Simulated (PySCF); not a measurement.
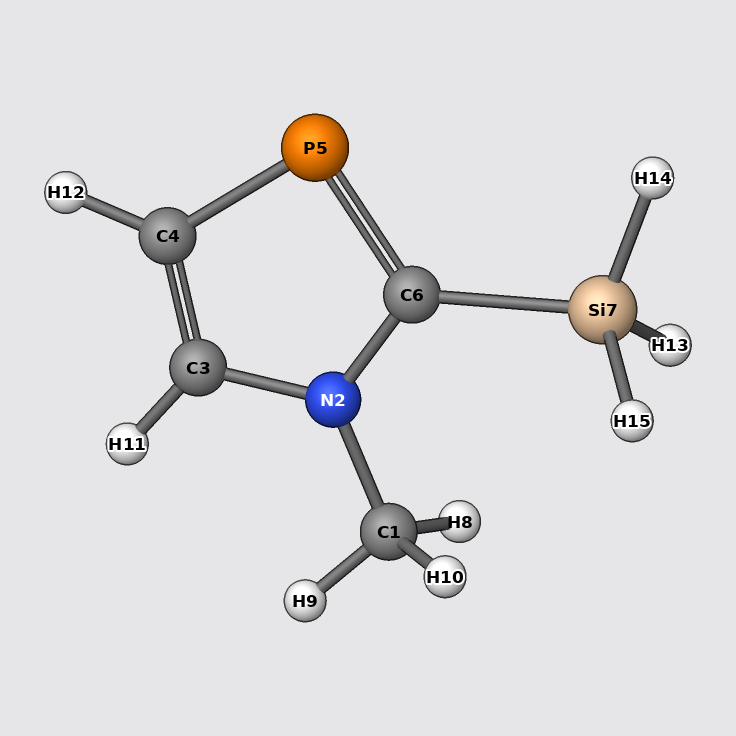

The questions are on Mulliken charges. The geometry was computed by an optimisation with GFN2-xTB. No frequency run is at hand to confirm it as a minimum. Level of theory: PBE0/pcSseg-1, gas phase (PySCF 2.14.0).

List the Mulliken charges.

| atom | value (e) |
| --- | --- |
| C1 | −0.06 |
| N2 | −0.57 |
| C3 | 0.21 |
| C4 | −0.47 |
| P5 | 0.35 |
| C6 | −0.39 |
| Si7 | 0.53 |
| H8 | 0.14 |
| H9 | 0.13 |
| H10 | 0.15 |
| H11 | 0.11 |
| H12 | 0.12 |
| H13 | −0.09 |
| H14 | −0.07 |
| H15 | −0.09 |

Mulliken values depend strongly on the basis set and can even reverse the polarity of a bond. The geometry is semi-empirical. Around P, Si such bond lengths and angles can be off by a tenth of an ångström or more and by several degrees, and values that hang on the shape move with them.

Time and hardware: the PBE0/pcSseg-1 NMR shielding run behind this (15 atoms in its input) took 21 s on one thread (processor not recorded).
